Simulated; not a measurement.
# Phonon-limited resistivity of CdAg in the L11 ordering, part 2 of 5

Each step names its level of theory.

So far. Step 2 (Relaxation): The largest force is now zero by symmetry and the largest stress component 0.0090 GPa. Step 3 (Tight relaxation): The largest force is now zero by symmetry and the largest stress component 0.0047 GPa, small enough for phonons.

The structure was built from a prototype and need not be the compound's stable phase.

## 4. Lattice stability: q 2×2×2, k 6×6×6

Level of this step: DFT PBEsol, scalar-relativistic, plane waves, PAW.

Couplings are defined for a stable lattice alone, so phonons come first.

Input file input.yaml:

```yaml
crystal:
  lattice:
    - [4.1277002302, 2.0174182267, 2.0174182267]
    - [2.0174182267, 4.1277002302, 2.0174182267]
    - [2.0174182267, 2.0174182267, 4.1277002302]
  atoms:
    - { symbol: Ag, position: [0.0, 0.0, 0.0] }
    - { symbol: Cd, position: [0.5, 0.5, 0.5] }
kpoints:
  mp_grid: { grid: [6, 6, 6] }
hamiltonian:
  xc: pbesol
scf:
  occupations: { method: methfessel_paxton, width: 0.2 }
output:
  eigenvalues: true
phonons:
  method: dfpt
  qmesh: [2, 2, 2]
  temperatures: { t_max: 1000, t_step: 50 }
  qpath:
    path:
      - [[0.0, 0.0, 0.0], [0.5, 0.5, 0.5], [0.81105363, 0.18894637, 0.5]]
      - [[0.5, -0.18894637, 0.18894637], [0.5, 0.0, 0.0], [0.0, 0.0, 0.0], [0.34447319, -0.34447319, 0.0]]
      - [[0.65552681, 0.0, 0.34447319], [0.5, 0.0, 0.5], [0.0, 0.0, 0.0]]
    npoints: 10
```

Started as:

```console
> dft run input.yaml --threads 4 --pin off --max-ram 8192MiB --backend cpu --events-out ev --progress --plain --runs-dir out
```

Numbers of over 12 decimals in the logs are rounded to 6 here.

Output:

```text
[...]
Crystal: 2 atoms, lattice volume = 36.350 Å³
Basis set: ecut = 420 eV, 687 PW (Γ), exchange–correlation on 72×72×72 points (8 copies of the dense FFT grid, shifted against one another)
Bands: 24, of which v1, the nominal top of the filled ones, is band 20 counted from 1 (19 counted from 0)
Symmetry: 12 space group operations
k-points: 32 of 216
[...]
SCF iter   1: F=—  HF=-15706.463401 eV  |F-HF|=—  |Δ(HF+E_count)|=         —  Δρ=7.37e-3  dr2=1.69e-2  ethr=1.77e-3  ⟨swp⟩=4.7  Hψ=2786  notcnv=0
[...]
SCF iter   8: F=-15706.458443 eV  HF=-15706.458443 eV  |F-HF|=9.09e-12  |Δ(HF+E_count)|=  1.46e-10  S|Δr|=    0.00e0  Δρ=1.54e-7  dr2=8.70e-12  ethr=1.00e-12  ⟨swp⟩=4.7  Hψ=3576  notcnv=0
SCF 1 converged in 8 iterations: F = -15706.458443 eV  dr2 = 8.70e-12
[...]
phonons: the bands overlap, so this run is a metal and interpolates without the dipole-dipole term. If the crystal is really an insulator or semiconductor, its LO-TO splitting is missing
NSCF: frozen V_eff on 32 k-points
[...]
DFPT response loops at q = (0, 0, 0) (fractional): preconditioner auto → Kerker (q_TF=auto, 2.760 Å⁻¹) (partly filled bands, converged f_vac=0.000); β = 1.00, the filter's whole step (`scf.mixing.beta` (0.50) is not read by the response loops under this deck's `scf.mixing.preconditioner`; to damp them name `kerker` or `kerker_dos`, under which they read `scf.mixing.beta`, and type it under 1.00, their step now; both keys bind the ground state too); Broyden in place of MSR1
[...]
SCF converged after 8 iterations
Stability not checked: this state was not tested for a lower state beside it, because cold or Methfessel-Paxton smearing, or corrected tetrahedra, fill the levels in a way that the test cannot read (fill_not_monotonic; see scf.lower_state_search)
Free energy (F): -15706.458443 eV
[...]
Internal energy: -15706.459640 eV  (E = F + TS)
E sigma→0 (E₀):  -15706.458742 eV
Entropy (-TS):   0.001196 eV (0.598 meV/atom)
Fermi energy:    16.937556 eV
[...]
--- Band table (eV; the first three rows and the last of 32) ---
  k-point 0: bands = [... 16 lower, 12.2028, 12.9816, 12.9816, 15.3843, 18.6019, 30.3213, 31.5107, 31.6451]
  k-point 1: bands = [... 16 lower, 12.3391, 12.5115, 12.8825, 16.5587, 19.1966, 26.8256, 30.0488, 30.0853]
  k-point 2: bands = [... 16 lower, 12.6751, 12.8893, 13.1976, 18.3011, 20.5444, 22.1577, 25.2717, 28.1016]
  k-point 31: bands = [... 16 lower, 12.1308, 12.1308, 12.8672, 12.8672, 26.2713, 26.6770, 31.3419, 32.0756]
--- Phonons (Γ-DFPT): 2 representative perturbations + reference (Σ response iterations 6) ---
  ASR residual: 7.814e-5 → 0.000e0 eV/Å²; symmetrization residual: 5.975e-6 eV/Å²
  ASR residual per site (eV/Å²): 7.36e-5 7.81e-5
  Γ frequencies (cm⁻¹): 0.00 0.00 0.00 76.83 76.83 164.33
--- Phonons (arbitrary-q DFPT): 4 irreducible q on the 2×2×2 mesh ---
  q = [0.0000, 0.0000, 0.0000] (star 1, of the zone-centre solve; hermiticity 4.56e-6, symmetrization 6.64e-12): -0.00 0.00 0.00 76.83 76.83 164.33
  q = [0.0000, 0.0000, -0.5000] (star 3, 4 solved perturbations in 360 linear systems a pass and spin channel, the states on 112 of 216 k-point pairs; hermiticity 1.57e-6, symmetrization 1.11e-12): 80.37 85.73 99.63 102.76 126.77 152.33
[...]
q = [-0.5000, -0.5000, -0.5000] (star 1, 2 solved perturbations on 68 of 216 k-point pairs; hermiticity 8.33e-13, symmetrization 3.98e-12): 53.13 53.13 53.27 53.27 117.88 127.24
  sum rule: each row above includes the acoustic sum rule's correction from the zone centre's row sums; it moved no ω² by more than (0.56 cm⁻¹)²
  mesh force constants: q→R imaginary residual 1.97e-17; ASR residual 7.814e-5 → 0.000e0 eV/Å²; symmetrization residual 2.665e-15 eV/Å²
  interpolated dispersion: 73 rows × 6 modes
  density of states and harmonic sums: on the 24×24×24 q-mesh, interpolated from the force constants of a 2×2×2 supercell (no non-analytic term)
  largest difference from the sums on the solved wave vectors: F 8.12e-2 eV, S 1.14e-4 and C_V 3.23e-5 eV/K
  zero-point energy: 0.037182 eV/cell   skipped modes (ω ≤ 0): 3   left out of the sums: 3.62e-5 of the cell's modes: C_V's classical limit lies that fraction below 3 k_B per atom; for a crystal, a wire or a layer, F and S can be off by more, and a phonons.interpolated_qmesh denser along its periods is the remedy for the sampling
```

It took 38 s on 4 threads of Arm Neoverse V2, shared host; peak memory 0.63 GiB.

Numbers from this step:

```yaml
zero_point_energy: 0.03718 eV/cell
share_of_imaginary_modes_in_the_plain_interpolation_between_solved_wavevectors: 0
highest_frequency_solved_or_plainly_interpolated: 165.4 cm⁻¹
debye_temperature_second_moment: 195 K
```

Solved on the 2×2×2 mesh alone; all other wavevectors are interpolated. Phonon branches along the path, in cm⁻¹:

```
     point  branch 1  branch 2  branch 3  branch 4  branch 5  branch 6
         Γ         0         0         0        77        77       164
         T        53        53        53        53       118       127
        H2        74        87       108       120       137       148
jump to H0        74        87       108       120       137       148
         L        80        86       100       103       127       152
         Γ         0         0         0        77        77       164
        S0        74        88       106       129       131       147
jump to S2        74        88       106       129       131       147
         F        63        67        96       100       147       165
         Γ         0         0         0        77        77       164
```

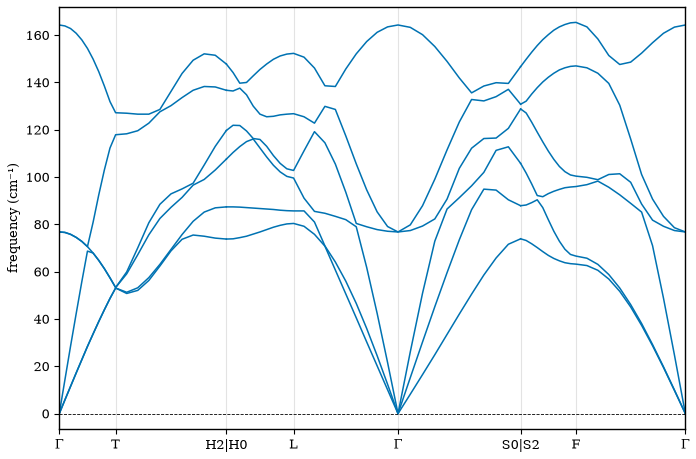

Phonon branches along the path.

Lowest modes at the softest wavevector of the mesh. The modes at q = (0.500, 0.500, 0.500) (shares of kinetic energy by element, %):

```
mode  frequency (cm⁻¹)  Ag %  Cd %
   1              53.1     0   100
   2              53.1     0   100
   3              53.3   100     0
   4              53.3   100     0
   5             117.9   100     0
   6             127.2     0   100
```

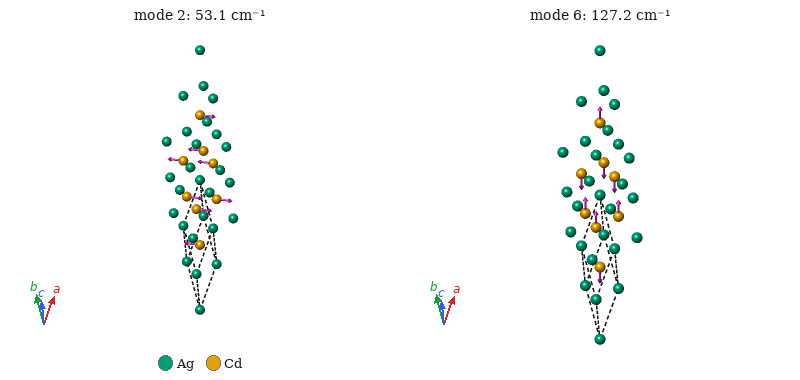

Displacement patterns of modes 2 and 6 at q = (0.500, 0.500, 0.500); arrows are exaggerated. 2×2×2 cells are drawn. The axes are those of the cell as run, not the conventional ones. Some periodic images of atoms are drawn too.

Among the solved wavevectors the lowest mode, translations apart, is 53.1 cm⁻¹, so these are real on this k mesh.

(Continued in part 3 of 5.)

[Logs are printed without paths, hosts, clocks, repeated set-up lines and the standing remarks that a program may print on its own settings, such as how far it seeks lower states.]

[Hosts, paths, dates, database ids (printed as entryN), source tags and the programs' standing remarks are cut or masked in the printed files.]
